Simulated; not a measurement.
# AlN: zinc blende against rock salt under pressure

Which form of AlN has the lower enthalpy, and does pressure change the order? Both are relaxed at the same set pressures.

Calculated with an electronic-structure code, PBEsol, PAW files of the set soft_1, cutoff 600 eV, Fermi–Dirac smearing 0.02 eV, k-mesh 11×11×11, no spin polarisation, no spin-orbit coupling.

The rock salt cell takes smearing 0.02 eV and a 12×12×12 mesh.

Near zero pressure the zinc blende cell (F-43m, 2 atoms) is a = 3.0952 Å, b = 3.0952 Å, c = 3.0952 Å, α = 60.00°, β = 60.00°, γ = 60.00°; the rock salt cell (Fm-3m, 2 atoms) is a = 2.8599 Å, b = 2.8599 Å, c = 2.8599 Å, α = 60.00°, β = 60.00°, γ = 60.00°.

| P (GPa) | V, zinc blende (Å³) | V, rock salt (Å³) | ΔE (meV) | ΔH = ΔE + PΔV (meV) |
| --- | --- | --- | --- | --- |
| −4 | 21.408 | 16.803 | 159.1 | 274.0 |
| 0 | 20.968 | 16.540 | 161.3 | 161.3 |
| 5 | 20.475 | 16.239 | 158.4 | 26.2 |
| 10 | 20.033 | 15.963 | 150.7 | −103.3 |
| 15 | 19.633 | 15.708 | 139.4 | −228.0 |
| 30 | 18.618 | 15.043 | 91.2 | −578.3 |

Values are for a formula unit, differences are rock salt less zinc blende, and 1 GPa Å³ = 6.2415 meV. **Question.** Give ΔH at 20 GPa, a row left out above, and the pressure at which the two forms cross, if they do.

Least squares with ΔH = h0 + h1 P + h2 P² gives h0 = 161.9 meV, h1 = −27.45 meV/GPa and h2 = 0.093 meV/GPa². Since dH/dP = V, the slope should equal ΔV: −4.428 Å³ × 6.2415 = −27.63 meV/GPa at 0 GPa. At 20 GPa the fit gives −350.0 meV. The run itself gives −348.5 meV, so the estimate misses by 1.5 meV, more than the largest misfit of the fitted rows (0.9 meV).

ΔH passes through zero at 6.0 GPa, above which the rock salt form is lower. The two differ in coordination, where semilocal energies can be off by tenths of an eV a formula unit, and the crossing with them by several GPa. This compares two forms alone, at zero temperature, without vibrations or barriers; other forms may lie lower. At this level the wurtzite form lies below both at 0 GPa.

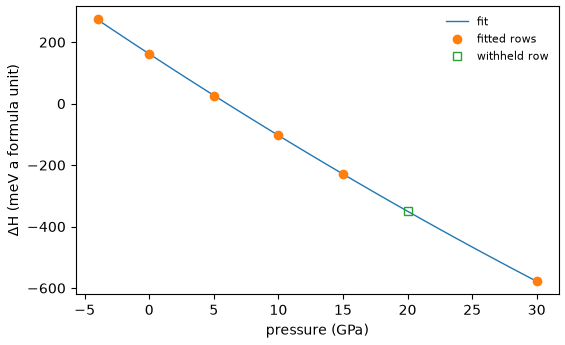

The fitted law, the rows behind it and the withheld row.

Wall times in the study that this comes from, which may hold more runs than are used here (PBEsol, AlN, cutoff 600 eV), on shared hosts:

| run | atoms | k-mesh | hardware | runs | wall time |
| --- | --- | --- | --- | --- | --- |
| cell relaxation | 2 | 11×11×11 | 4 threads of Arm Neoverse V2 | 1 | 2 s |
| cell relaxation and bands | 2 | 11×11×11 | 4 threads of Arm Neoverse V2 | 7 | 1.9 to 3.3 s each |
| cell relaxation | 2 | 12×12×12 | 4 threads of Arm Neoverse V1 | 1 | 1.3 s |
| cell relaxation and bands | 2 | 12×12×12 | 4 threads of Arm Neoverse V1 | 7 | 1.5 to 2.8 s each |
| cell relaxation and bands | 4 | 10×10×6 | 4 threads of Arm Neoverse V1 | 1 | 5 s |
